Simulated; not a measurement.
**Si$_{2}$H$_{5}$O: single-point calculation**

- system: Si$_{2}$H$_{5}$O, multiplicity 2, SMILES O[SiH][SiH3]
- method: BLYP/def2-SVPD, UKS

The geometry comes from this level: PBE0-D4/def2-TZVP.

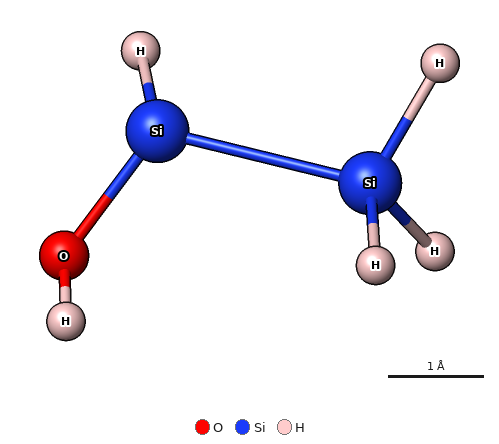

*The input geometry (ball-and-stick view, seen at a tilt).*

Bond lengths as drawn: H–O 0.96 Å, H–Si 1.49 Å, O–Si 1.66 Å and Si–Si 2.34 Å.

### Input file
```yaml
crystal:
  periodic: [false, false, false]
  atoms:
    - {symbol: O, position_ang: [-0.929000, 0.938400, -1.717100]}
    - {symbol: Si, position_ang: [0.090400, 1.134000, -0.425000]}
    - {symbol: Si, position_ang: [0.314200, -0.774200, 0.917600]}
    - {symbol: H, position_ang: [-1.805900, 0.598400, -1.530300]}
    - {symbol: H, position_ang: [1.378700, 1.582300, -1.024400]}
    - {symbol: H, position_ang: [1.190000, -0.426800, 2.069000]}
    - {symbol: H, position_ang: [0.883900, -1.960400, 0.216700]}
    - {symbol: H, position_ang: [-1.030200, -1.148700, 1.437600]}
basis:
  gaussian:
    orbitals: def2-SVPD
magnetization:
  spin_polarized: true
  initial_magnetization: 1
hamiltonian:
  xc: {name: BLYP}
accuracy: high
output: {orbitals: {seedname: orbitals}}
```

Run as:
```bash
dft run run.yaml --threads 1 --pin off --max-ram 3480MiB --events-out events.jsonl --progress --plain --runs-dir runs
```

### The program's output
```
Functional definition: BLYP
  name "BLYP"
  parameter beta = 0.0042
  parameter a = 0.04918
  parameter b = 0.132
  parameter c = 0.2533
  parameter d = 0.349
  exchange = b88_x(beta = beta)
  correlation = lyp_c(a = a, b = b, c = c, d = d)
2160 factors; integrals over basis functions are off by at most 3.6e-9 eV
mean field evaluation 1: about -17868.8207 eV, gradient 4.4e1 eV
mean field evaluation 2: about -17805.9764 eV, gradient 1.2e2 eV
mean field evaluation 4: about -17875.8486 eV, gradient 5.5e0 eV
mean field evaluation 8: about -17876.0964 eV, gradient 3.5e-1 eV
mean field evaluation 16: about -17876.0971 eV, gradient 1.0e-4 eV
mean field -17876.09714525 eV, -656.9344532342 hartree, gradient 9.6e-8 eV, S^2 0.751889; 0 other end points of the search recorded, 0 dependent functions left out
reference -17876.09720550 eV, -656.9344554483 hartree; 21, 20 occupied and 90, 91 virtual orbitals, 2160 factors
Total energy: -17876.09720550 eV, -656.9344554483 hartree
```

### Summary

| quantity | value |
| --- | --- |
| outcome | converged |
| total energy | −656.934455 hartree |
| basis functions | 111 |
| ⟨S²⟩ | 0.752 |
| SCF solution under orbital rotations | stable |
| HOMO (either spin) | −4.45 eV |
| LUMO (either spin) | −3.22 eV |
| hardware | 1 thread of Arm Neoverse V2, 24 GiB of memory available, shared host |
| wall time | 12 s |
| peak memory | 0.36 GiB |
